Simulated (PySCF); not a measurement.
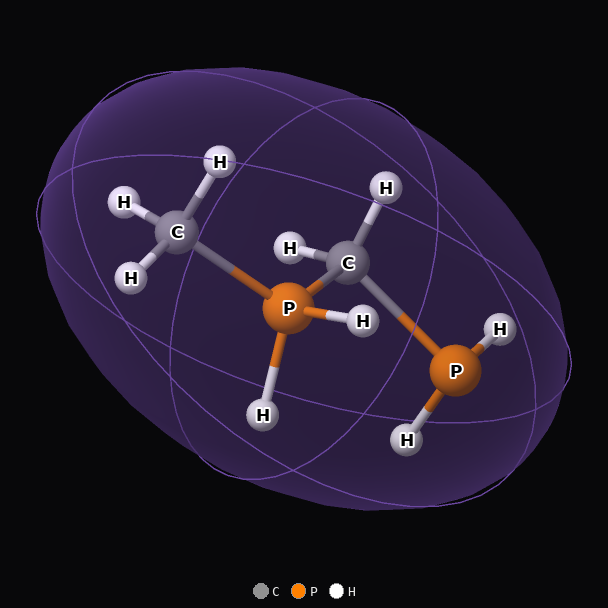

The ellipsoid shows the static dipole polarisability: its half-axes are proportional to the principal values. Charge +1, singlet. Geometry: a distorted geometry made from a computed GFN2-xTB structure, not a minimum. Method: B3LYP/def2-SVPD (PySCF 2.14.0).

### How large and how anisotropic is the polarisability?

Principal values 57.1, 62.1, 98.0 bohr³; mean 72.4 bohr³ (10.73 Å³); anisotropy 38.6 bohr³, so the longest axis is 1.72 times the shortest.

The TDDFT B3LYP/def2-SVPD run behind this (13 atoms in its input) needed 33 s of wall time on one thread (processor not recorded).
